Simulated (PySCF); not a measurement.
# Geometry relaxation of C$_{2}$H$_{6}$Se

C$_{2}$H$_{6}$Se, computed with PBE0-D3(BJ)/def2-SVP geometry optimisation, gas phase (PySCF 2.14.0).

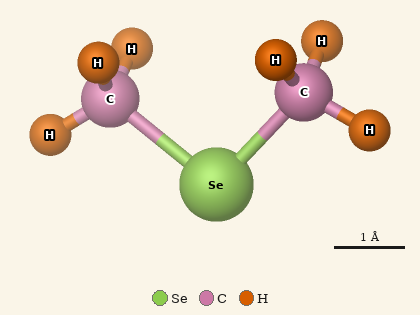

Figure 1. The input geometry (ball-and-stick view, seen at a tilt). Bond lengths as drawn: C–H 1.05 to 1.11 Å and C–Se 1.88 to 2.00 Å.

**Summary**

| quantity | value |
| --- | --- |
| outcome | converged |
| total energy | −2480.639003 hartree |
| dipole moment | 1.45 D |
| point group | C2v |
| hardware | 1 CPU thread, shared host |
| wall time | 12 s |
| peak memory | 0.33 GiB |

**The input**
```
{"job": {"xc": "PBE0", "basis": "def2-SVP", "d3": "d3bj", "grid": 1, "maxiter": 30, "shake": 0.03, "kind": "geom"}, "charge": 0, "multiplicity": 1}
Se     0.061060    -0.077570    -1.289320
C      1.443240    -0.028560    -0.012530
H      1.335310    -0.925180     0.570100
H      1.488740     0.876110     0.612470
H      2.385560    -0.023280    -0.592280
C     -1.472100     0.029810    -0.013190
H     -1.370550     0.914850     0.594100
H     -1.340380    -0.850770     0.609940
H     -2.398150     0.015160    -0.504950
```

The first line tells a small driver script what to run in PySCF; the rest is the geometry in Å.

Command:
```bash
OMP_NUM_THREADS=1 python <driver script> task.json out
```

**Output**
```
step   0  E = -2480.63122614  max force = 0.050702
step   1  E = -2480.63856695  max force = 0.006828
step   2  E = -2480.63897198  max force = 0.001796
step   3  E = -2480.63900144  max force = 0.000226
step   4  E = -2480.63900280  max force = 0.000095
optimisation converged
```

**Trajectory as extended XYZ (Å, eV, eV/Å), 5 frames, from step=0 to step=4**
```
9
Properties=species:S:1:pos:R:3:forces:R:3 step=0 energy=-67501.41387
Se    0.0611   -0.0776   -1.2893   -1.6280   0.5362  -0.7407
C     1.4432   -0.0286   -0.0125    0.9228   0.6206  -0.0435
H     1.3353   -0.9252    0.5701    0.4036  -0.5775   0.7433
H     1.4887    0.8761    0.6125   -0.3255  -0.0329   0.0554
H     2.3856   -0.0233   -0.5923   -0.1492  -0.3169   0.1794
C    -1.4721    0.0298   -0.0132    2.6072  -0.5157   0.2272
H    -1.3705    0.9149    0.5941    0.0270   0.6622   0.3178
H    -1.3404   -0.8508    0.6099   -0.3077  -0.3058   0.3578
H    -2.3981    0.0152   -0.5050   -1.5501  -0.0701  -1.0967
9
Properties=species:S:1:pos:R:3:forces:R:3 step=1 energy=-67501.61362
Se   -0.0036   -0.0352   -1.3151    0.0127   0.0609   0.1539
C     1.4448   -0.0359   -0.0170    0.1769   0.0837  -0.1653
H     1.4146   -0.9323    0.6171   -0.0371  -0.0142   0.0075
H     1.4524    0.8717    0.6049   -0.1766  -0.0158  -0.0087
H     2.3809   -0.0382   -0.5937   -0.0036  -0.0897  -0.0093
C    -1.4453    0.0194   -0.0064    0.3511  -0.0419  -0.0378
H    -1.3434    0.9290    0.6015   -0.1325  -0.0036   0.0072
H    -1.3687   -0.8722    0.6314   -0.1660   0.0236   0.0268
H    -2.3990    0.0242   -0.5484   -0.0250  -0.0030   0.0259
9
Properties=species:S:1:pos:R:3:forces:R:3 step=2 energy=-67501.62464
Se    0.0032   -0.0270   -1.3059   -0.0496  -0.0126   0.0583
C     1.4604   -0.0352   -0.0250    0.0550   0.0104  -0.0009
H     1.4235   -0.9309    0.6125   -0.0197   0.0233  -0.0225
H     1.4395    0.8716    0.5967   -0.0160  -0.0161  -0.0019
H     2.3978   -0.0461   -0.5989   -0.0174  -0.0091   0.0007
C    -1.4387    0.0175   -0.0010    0.0924   0.0168  -0.0541
H    -1.3669    0.9284    0.6104   -0.0460  -0.0120  -0.0044
H    -1.3991   -0.8721    0.6430   -0.0344  -0.0009  -0.0063
H    -2.3870    0.0244   -0.5574    0.0358   0.0003   0.0310
9
Properties=species:S:1:pos:R:3:forces:R:3 step=3 energy=-67501.62544
Se    0.0027   -0.0263   -1.3005    0.0039  -0.0070  -0.0099
C     1.4648   -0.0338   -0.0259    0.0024  -0.0032   0.0116
H     1.4244   -0.9286    0.6115   -0.0045   0.0033  -0.0048
H     1.4420    0.8722    0.5959    0.0089   0.0013   0.0011
H     2.4000   -0.0488   -0.6020   -0.0013   0.0041  -0.0034
C    -1.4360    0.0175   -0.0001    0.0015   0.0056  -0.0041
H    -1.3771    0.9277    0.6131   -0.0092  -0.0018   0.0028
H    -1.4073   -0.8731    0.6433   -0.0048  -0.0023   0.0005
H    -2.3808    0.0239   -0.5609    0.0030   0.0000   0.0061
9
Properties=species:S:1:pos:R:3:forces:R:3 step=4 energy=-67501.62548
Se    0.0035   -0.0261   -1.2995   -0.0022   0.0005   0.0024
C     1.4665   -0.0332   -0.0254   -0.0035  -0.0009   0.0049
H     1.4251   -0.9276    0.6121   -0.0005   0.0000  -0.0003
H     1.4462    0.8731    0.5960    0.0031   0.0012  -0.0006
H     2.4008   -0.0495   -0.6029    0.0000   0.0009  -0.0023
C    -1.4369    0.0173   -0.0003    0.0023  -0.0009  -0.0011
H    -1.3812    0.9269    0.6141    0.0007   0.0005   0.0000
H    -1.4102   -0.8738    0.6426    0.0009  -0.0011  -0.0005
H    -2.3809    0.0236   -0.5621   -0.0009  -0.0001  -0.0025
```

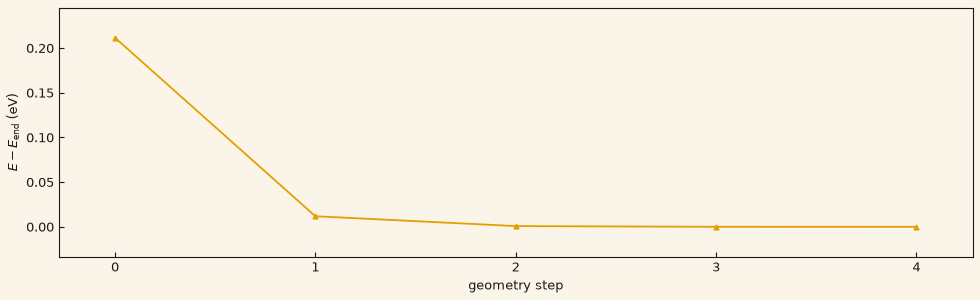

Figure 2. Progress of the relaxation, step by step (steps are counted from 0).

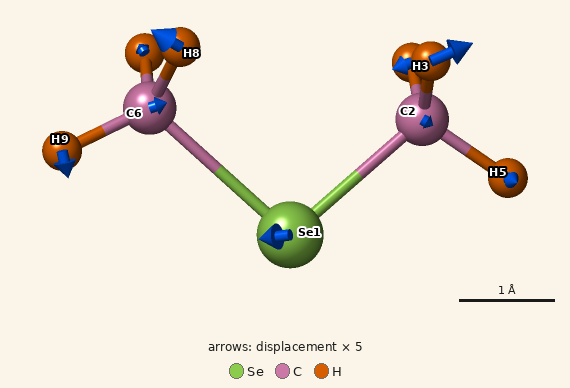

Figure 3. The starting structure with the displacements as blue arrows, magnified 5 times (ball-and-stick view, seen at a tilt). The two geometries are laid on each other by the best rigid fit. After 4 geometry steps the energy has fallen by 0.212 eV. Largest force component: 2.6 eV/Å at the start, 0.0049 eV/Å at the end. The largest move after the best rigid fit is that of H3, 0.099 Å. By element the largest moves are H 0.099 Å, Se 0.078 Å, C 0.039 Å. Among the contacts that change: Se1–C2 1.882 → 1.940 Å, Se1–C6 1.998 → 1.940 Å, C6–H9 1.049 → 1.099 Å, C2–H3 1.075 → 1.099 Å. Among the angles that change: Se1–C6–H8 103.3° → 110.8°, Se1–C2–H4 115.9° → 110.8°, Se1–C2–H3 105.8° → 110.8°. (Atoms are counted from 1 in the order of the input.)

Hardware: one thread of Arm Neoverse V2. The machine was shared with other jobs.
